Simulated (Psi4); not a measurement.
**NF3: excited-state calculation**

System: NF3, SMILES FN(F)F.
Method: TDA (CAM-B3LYP)/def2-TZVPD, RKS (Psi4 1.11).

The geometry comes from this level: GFN2-xTB.

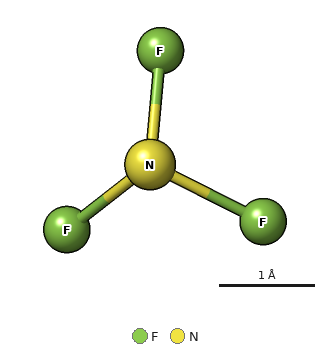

**Figure 1.** The structure as given in the input (ball-and-stick view, seen at a tilt).

**Summary**

```tsv
quantity	value
outcome	converged
total energy	−354.161717 hartree
basis functions	157
HOMO	−11.74 eV
LUMO	1.13 eV
dipole moment	0.14 D
lowest excitation	8.31 eV
hardware	1 thread of AMD EPYC (Zen 5), 64 GiB of memory available, shared host
wall time	30 s
peak memory	1.3 GiB
```

**Input file (calc.py)**
```python
import psi4

psi4.set_memory(1600000000)
psi4.set_num_threads(1)
psi4.set_output_file('run.log', False)

geom = psi4.geometry("""
0 1
F      1.17739386    -0.00105825     2.02291402
N      0.64496353    -0.13537998    -0.48573520
F     -1.20150677    -1.91671141    -0.60114078
F     -0.62085062     2.05316854    -0.93603804
units bohr
symmetry c1
""")

psi4.set_options({
    'basis': 'def2-TZVPD',
    'puream': True,
    'scf_type': 'df',
    'dft_radial_points': 99,
    'dft_spherical_points': 590,
    'save_jk': True,
})

from psi4.driver.procrouting.response.scf_response import tdscf_excitations
E, wfn = psi4.energy("cam-b3lyp", molecule=geom, return_wfn=True)
states = tdscf_excitations(wfn, states=2, tda=True)
for k, s in enumerate(states, 1):
    print(f"root {k}: {s['EXCITATION ENERGY'] * 27.211386:.4f} eV  f = {s['OSCILLATOR STRENGTH (LEN)']:.4f}  {s['SYMMETRY']}")
print(f'total energy {E:.8f} hartree = {E * 27.211386:.5f} eV')
```

Command:
```bash
python calc.py
```

**The program's output**
```
:18:50:20,78 INFO     [psi4.driver.driver:534] Return energy(): -354.1617170871892

    h
    h
    h

    -----------------------------------------------------------------------

    Memory:     1.5 GiB
    Threads:    1
                ecpint, einsums, f̶o̶r̶t̶e̶, gauxc, gcp, g̶d̶m̶a̶, geometric, g̶p̶u̶_̶d̶f̶c̶c̶,
                i̶n̶t̶e̶g̶r̶a̶t̶o̶r̶x̶x̶, i̶p̶i̶, libefp, m̶d̶i̶, m̶p̶2̶d̶, m̶r̶c̶c̶, ooo,
                o̶p̶e̶n̶f̶e̶r̶m̶i̶o̶n̶p̶s̶i̶4̶, pcmsolver, p̶s̶i̶4̶f̶o̶c̶k̶c̶i̶, p̶s̶i̶x̶a̶s̶,
                p̶y̶e̶i̶n̶s̶u̶m̶s̶, r̶e̶s̶p̶, s̶i̶m̶i̶n̶t̶, s̶n̶s̶m̶p̶2̶,
                v̶2̶r̶d̶m̶_̶c̶a̶s̶s̶c̶f̶

   => Loading Basis Set <=

    Name: DEF2-TZVPD
    Role: ORBITAL
    Keyword: BASIS

         ---------------------------------------------------------
                                   SCF
                              RKS Reference
                        1 Threads,   1525 MiB Core
         ---------------------------------------------------------

  ==> Geometry <==

    Molecular point group: c1
    Full point group: C1

    Geometry (in Bohr), charge = 0, multiplicity = 1:

       Center              X                  Y                   Z               Mass
    ------------   -----------------  -----------------  -----------------  -----------------
         F            1.222772494087    -0.010588432958     1.988738444361    18.998403162730
         N            0.690342164087    -0.144910162958    -0.519910775639    14.003074004430
         F           -1.156128135913    -1.926241592958    -0.635316355639    18.998403162730
         F           -0.575471985913     2.043638357042    -0.970213615639    18.998403162730

  Running in c1 symmetry.

  Rotational constants: A =      0.35972  B =      0.35957  C =      0.19547 [cm^-1]
  Rotational constants: A =  10784.19364  B =  10779.73082  C =   5859.90056 [MHz]
  Nuclear repulsion =  133.948493366805536

  Charge       = 0
  Multiplicity = 1
  Electrons    = 34
  Nalpha       = 17
  Nbeta        = 17

  ==> Algorithm <==

  SCF Algorithm Type is DF.
  DIIS enabled.
  MOM disabled.
  Fractional occupation disabled.
  Guess Type is SAD.
  Energy threshold   = 1.00e-06
  Density threshold  = 1.00e-06
  Integral threshold = 1.00e-12

  ==> Primary Basis <==

  Basis Set: DEF2-TZVPD
    Blend: DEF2-TZVPD
    Number of shells: 55
    Number of basis functions: 157
    Number of Cartesian functions: 181
    Spherical Harmonics?: true
    Max angular momentum: 3

  ==> DFT Potential <==

   => LibXC <=

    Version 7.1.2

   => Composite Functional: CAM-B3LYP <=

    CAM-B3LYP Hyb-GGA Exchange-Correlation Functional

    Deriv               =              1
    GGA                 =           TRUE
    Meta                =          FALSE

    Exchange Hybrid     =           TRUE
    MP2 Hybrid          =          FALSE

   => Exchange Functionals <=

    0.3500         Becke 88 [omega = 0.3300]
    0.4600   Short-range recipe for B88 functional - erf [omega = 0.3300]

   => Exact (HF) Exchange <=

    0.4600            HF,LR [omega = 0.3300]
    0.1900               HF

   => Correlation Functionals <=

    0.1900   Vosko, Wilk & Nusair (VWN5)
    0.8100   Lee, Yang & Parr

   => LibXC Density Thresholds  <==

    XC_HYB_GGA_XC_CAM_B3LYP:  1.00E-14

   => Molecular Quadrature <=

    Radial Scheme          =       TREUTLER
    Pruning Scheme         =           NONE
    Nuclear Scheme         =       TREUTLER

    Blocking Scheme        =         OCTREE
    BS radius alpha        =              1
    Pruning alpha          =              1
    Radial Points          =             99
    Spherical Points       =            590
    Total Points           =         228861
    Total Blocks           =           1747
    Max Points             =            256
    Max Functions          =            153
    Weights Tolerance      =       1.00E-15

   => Loading Basis Set <=

    Name: (DEF2-TZVPD AUX)
    Role: JKFIT
    Keyword: DF_BASIS_SCF

  ==> Integral Setup <==

  DFHelper Memory: AOs need 0.174 GiB; user supplied 0.259 GiB.
  SCF_SUBTYPE=INCORE selected. In-core MEM_DF algorithm will be used.
  Using in-core AOs.

  ==> MemDFJK: Density-Fitted J/K Matrices <==

    J tasked:                   Yes
    K tasked:                   Yes
    wK tasked:                  Yes
    Omega:                3.300E-01
    Memory [MiB]:               264
    Algorithm:                 Core
    Schwarz Cutoff:           1E-12
    Mask sparsity (%):       0.7789
    Fitting Condition:        1E-10

   => Auxiliary Basis Set <=

  Basis Set: (DEF2-TZVPD AUX)
    Blend: DEF2-UNIVERSAL-JKFIT
    Number of shells: 100
    Number of basis functions: 308
    Number of Cartesian functions: 372
    Spherical Harmonics?: true
    Max angular momentum: 4

  Cached 100.0% of DFT collocation blocks in 0.859 [GiB].

  Minimum eigenvalue in the overlap matrix is 4.3225711235E-04.
  Reciprocal condition number of the overlap matrix is 5.1884268683E-05.
    Using symmetric orthogonalization.

  ==> Pre-Iterations <==

  SCF Guess: Superposition of Atomic Densities via on-the-fly atomic UHF (no occupation information).

   -------------------------
    Irrep   Nso     Nmo
   -------------------------
     A        157     157
   -------------------------
    Total     157     157
   -------------------------

  ==> Iterations <==

                           Total Energy        Delta E     RMS |[F,P]|

   @DF-RKS iter SAD:  -353.79901572289208   -3.53799e+02   0.00000e+00
   @DF-RKS iter   1:  -354.06763959242852   -2.68624e-01   3.56363e-03 ADIIS/DIIS
   @DF-RKS iter   2:  -353.97242866367395    9.52109e-02   5.23177e-03 ADIIS/DIIS
   @DF-RKS iter   3:  -354.16088281032285   -1.88454e-01   3.21979e-04 ADIIS/DIIS
   @DF-RKS iter   4:  -354.16168307512908   -8.00265e-04   5.48994e-05 DIIS
   @DF-RKS iter   5:  -354.16171610985924   -3.30347e-05   6.20795e-06 DIIS
   @DF-RKS iter   6:  -354.16171704345078   -9.33592e-07   1.45697e-06 DIIS
   @DF-RKS iter   7:  -354.16171708718917   -4.37384e-08   5.13683e-07 DIIS
  Energy and wave function converged.

  ==> Post-Iterations <==

   Electrons on quadrature grid:
      Ntotal   =   33.9999998575 ; deviation = -1.425e-07

    Orbital Energies [Eh]
    ---------------------

    Doubly Occupied:

       1A    -24.844174     2A    -24.844158     3A    -24.844084
       4A    -14.698023     5A     -1.480060     6A     -1.345977
       7A     -1.345925     8A     -0.917703     9A     -0.724918
      10A     -0.724894    11A     -0.679604    12A     -0.584448
      13A     -0.584419    14A     -0.539411    15A     -0.539382
      16A     -0.523314    17A     -0.431601

    Virtual:

      18A      0.041465    19A      0.055031    20A      0.055059
      21A      0.075221    22A      0.096513    23A      0.099156
      24A      0.099191    25A      0.139623    26A      0.139629
      27A      0.147906    28A      0.147910    29A      0.173351
      30A      0.204584    31A      0.252868    32A      0.299435
      33A      0.299455    34A      0.398447    35A      0.398461
      36A      0.400115    37A      0.442139    38A      0.442145
      39A      0.486497    40A      0.503021    41A      0.520673
      42A      0.520697    43A      0.543272    44A      0.579900
      45A      0.579926    46A      0.624503    47A      0.624508
      48A      0.650724    49A      0.675583    50A      0.675589
      51A      0.690325    52A      0.691140    53A      0.738728
      54A      0.738784    55A      0.805569    56A      0.839087
      57A      0.839127    58A      1.007669    59A      1.008410
      60A      1.008426    61A      1.078605    62A      1.078621
      63A      1.153190    64A      1.228528    65A      1.228544
      66A      1.254235    67A      1.344525    68A      1.418687
      69A      1.418707    70A      1.436093    71A      1.442195
      72A      1.442213    73A      1.636539    74A      1.636590
      75A      2.127671    76A      2.191634    77A      2.231644
      78A      2.231692    79A      2.240167    80A      2.275876
      81A      2.275937    82A      2.294801    83A      2.347026
      84A      2.347047    85A      2.449309    86A      2.479885
      87A      2.479987    88A      2.676192    89A      2.676251
      90A      2.756210    91A      3.047308    92A      3.183074
      93A      3.183152    94A      3.462314    95A      3.488686
      96A      3.488744    97A      3.540920    98A      3.540994
      99A      3.615086   100A      3.793191   101A      4.002117
     102A      4.002481   103A      4.030549   104A      4.199395
     105A      4.199479   106A      4.281667   107A      4.296396
     108A      4.296517   109A      4.378344   110A      4.813755
     111A      4.879505   112A      4.879665   113A      4.981986
     114A      4.982027   115A      5.715271   116A      5.715367
     117A      5.995234   118A      6.873311   119A      6.873340
     120A      6.875945   121A      6.881689   122A      6.881701
     123A      6.889702   124A      6.889710   125A      6.893920
     126A      6.899581   127A      7.027122   128A      7.027149
     129A      7.066685   130A      7.215171   131A      7.244624
     132A      7.244806   133A      7.449908   134A      7.450088
     135A      7.466489   136A      7.825299   137A      7.825553
     138A      7.934659   139A      8.456759   140A      8.456793
     141A      8.477550   142A      8.499079   143A      8.534477
     144A      8.534541   145A      8.677190   146A      8.706017
     147A      8.706032   148A      8.873279   149A      8.979111
     150A      8.979240   151A      9.487381   152A      9.575072
     153A      9.575144   154A     31.830783   155A     57.421209
     156A     57.421464   157A     57.467824

    Final Occupation by Irrep:
              A
    DOCC [    17 ]
    NA   [    17 ]
    NB   [    17 ]

  @DF-RKS Final Energy:  -354.16171708718917

   => Energetics <=

    Nuclear Repulsion Energy =            133.9484933668055362
    One-Electron Energy =                -757.3980283077900140
    Two-Electron Energy =                 297.6439470761507664
    DFT Exchange-Correlation Energy =     -28.3561292223555128
    Empirical Dispersion Energy =           0.0000000000000000
    VV10 Nonlocal Energy =                  0.0000000000000000
    Total Energy =                       -354.1617170871891744

Computation Completed

Properties will be evaluated at   0.000000,   0.000000,   0.000000 [a0]

Properties computed using the SCF density matrix

 Multipole Moments:

 ------------------------------------------------------------------------------------
     Multipole            Electronic (a.u.)      Nuclear  (a.u.)        Total (a.u.)
 ------------------------------------------------------------------------------------

 L = 1.  Multiply by 2.5417464519 to convert [e a0] to [Debye]
 Dipole X            :         -0.2101962            0.2529465            0.0427503
 Dipole Y            :          0.0441885           -0.0530962           -0.0089077
 Dipole Z            :          0.1584552           -0.1904992           -0.0320439
 Magnitude           :                                                    0.0541641

 ------------------------------------------------------------------------------------

	total time  =          8 seconds =       0.13 minutes

******************************************************************************************
**********                               WARNING                                **********
**********       The names of excited state variables changed between 1.5       **********
**********     and 1.6. For a quick solution, remove the symmetry specifier     **********
**********   from the variable name. For full details, see 'Notes on Psivars'   **********
**********                        in the documentation.                         **********
******************************************************************************************

         ---------------------------------------------------------
                         TDSCF excitation energies
         ---------------------------------------------------------

  ==> Options <==

     Residual threshold  : 1.0000e-04
     Initial guess       : denominators
     Reference           : RHF
     Solver type         : TDA (Davidson)

  ==> Requested Excitations <==

      2 singlet states with A symmetry

  ==> Seeking the lowest 2 singlet states with A symmetry

                         Generalized Davidson Solver

  ==> Options <==

    Max number of iterations        = 60
    Eigenvector tolerance           = 1.0000e-04
    Max number of expansion vectors = 400

  => Iterations <=
                           Max[D[value]]     Max[|R|]   # vectors
  DavidsonSolver iter   1:   3.65479e-01  1.93422e-01      8
  DavidsonSolver iter   2:   2.82664e-02  7.05702e-02     10
  DavidsonSolver iter   3:   4.01713e-03  2.59296e-02     12
  DavidsonSolver iter   4:   7.66942e-04  9.74240e-03     14
  DavidsonSolver iter   5:   1.28707e-04  4.82463e-03     16
  DavidsonSolver iter   6:   1.85918e-05  1.42689e-03     18
  DavidsonSolver iter   7:   1.12287e-06  3.13030e-04     20
  DavidsonSolver iter   8:   5.45435e-08  1.04671e-04     21
  DavidsonSolver iter   9:   1.32316e-08  9.64801e-05     22      Converged

******************************************************************************************
**********                               WARNING                                **********
**********  Length-gauge rotatory strengths are **NOT** gauge-origin invariant  **********
******************************************************************************************

                                    Excitation Energy         Total Energy        Oscillator Strength             Rotatory Strength
     #   Sym: GS->ES (Trans)        au              eV              au          au (length)    au (velocity)    au (length)    au (velocity)
    ---- -------------------- --------------- --------------- --------------- --------------- --------------- --------------- ---------------
     1        A->A (1 A)       0.30547         8.31239        -353.85624       0.0149          0.0207          0.0000          0.0000
     2        A->A (1 A)       0.33228         9.04179        -353.82944       0.0595          0.0009          0.0000          0.0001

Contributing excitations
Only contributions with abs(coeff) > 1.00e-01 will be printed:

Excited State    1 (1 A):   0.30547 au   149.16 nm f = 0.0149
  Sums of squares: Xssq =  1.000000e+00
     17a  ->  18a    -0.639305 (40.871%)
     17a  ->  21a    -0.719065 (51.705%)
     17a  ->  22a    -0.199759 ( 3.990%)
     17a  ->  29a    -0.123723 ( 1.531%)

Excited State    2 (1 A):   0.33228 au   137.12 nm f = 0.0595
  Sums of squares: Xssq =  1.000000e+00
     15a  ->  18a     0.144717 ( 2.094%)
     15a  ->  21a     0.133467 ( 1.781%)
     17a  ->  19a    -0.833107 (69.407%)
     17a  ->  23a    -0.440642 (19.417%)

******************************************************************************************
**********                               WARNING                                **********
**********       The names of excited state variables changed between 1.5       **********
**********     and 1.6. For a quick solution, remove the symmetry specifier     **********
**********   from the variable name. For full details, see 'Notes on Psivars'   **********
**********                        in the documentation.                         **********
******************************************************************************************
```

**Standard output**
```
root 1: 8.3124 eV  f = 0.0149  A
root 2: 9.0418 eV  f = 0.0595  A
total energy -354.16171709 hartree = -9637.23119 eV
```

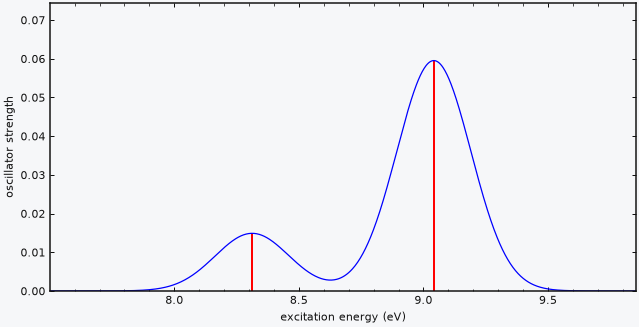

**Figure 2.** Computed excitations as sticks (degenerate states added up, dark ones marked on the axis), with a Gaussian envelope of 0.35 eV full width at half maximum, scaled to the tallest. Of the 2 states the lowest lies at 8.31 eV (f = 0.015); the strongest line is at 9.04 eV, or 137 nm (f = 0.060).

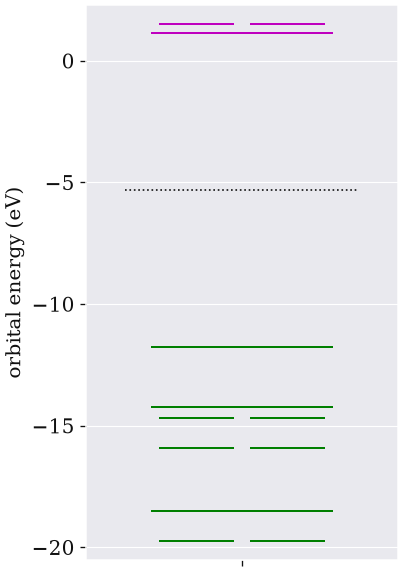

**Figure 3.** Orbital energies near the frontier; the dotted line parts filled from empty levels, and levels within 0.02 eV of each other stand side by side. Highest filled −11.74 eV, lowest empty 1.13 eV, 12.87 eV apart.
